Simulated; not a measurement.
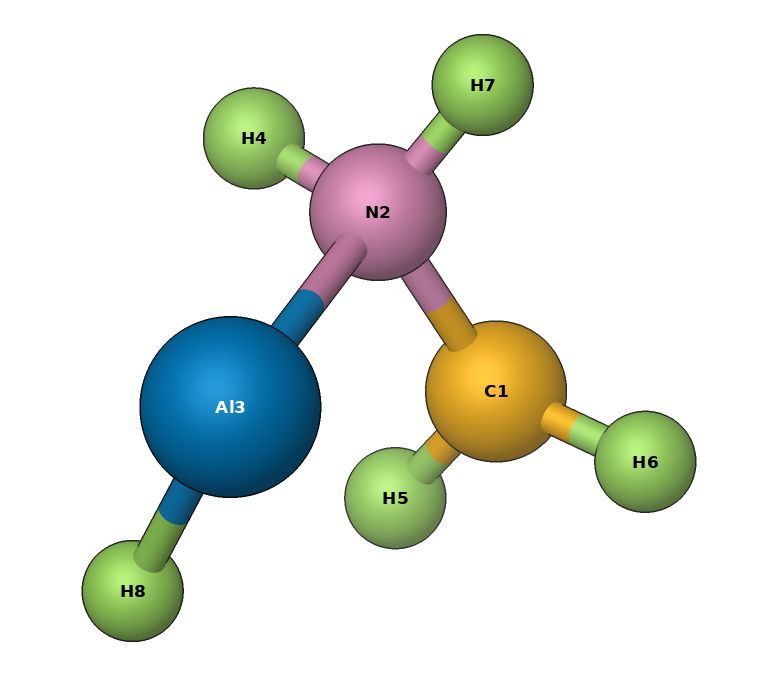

Numbered structure. State: neutral, doublet. The geometry was computed by an optimisation with PBE-D4/def2-SVP. No frequency run is at hand to confirm it as a minimum.

What are the angles N2–C1–H5, N2–C1–H6, H5–C1–H6, C1–N2–Al3, C1–N2–H4, C1–N2–H7, Al3–N2–H4, Al3–N2–H7, H4–N2–H7, N2–Al3–H8?

```tsv
angle	degrees
N2–C1–H5	116.7
N2–C1–H6	116.4
H5–C1–H6	120.5
C1–N2–Al3	99.2
C1–N2–H4	113.0
C1–N2–H7	113.8
Al3–N2–H4	111.6
Al3–N2–H7	111.1
H4–N2–H7	108.0
N2–Al3–H8	87.6
```

Time and hardware: the calculation behind this (8 atoms in its input) took 34 s (wall time) on 2 threads of Arm Neoverse V1. The host was shared, and the program was a development build.
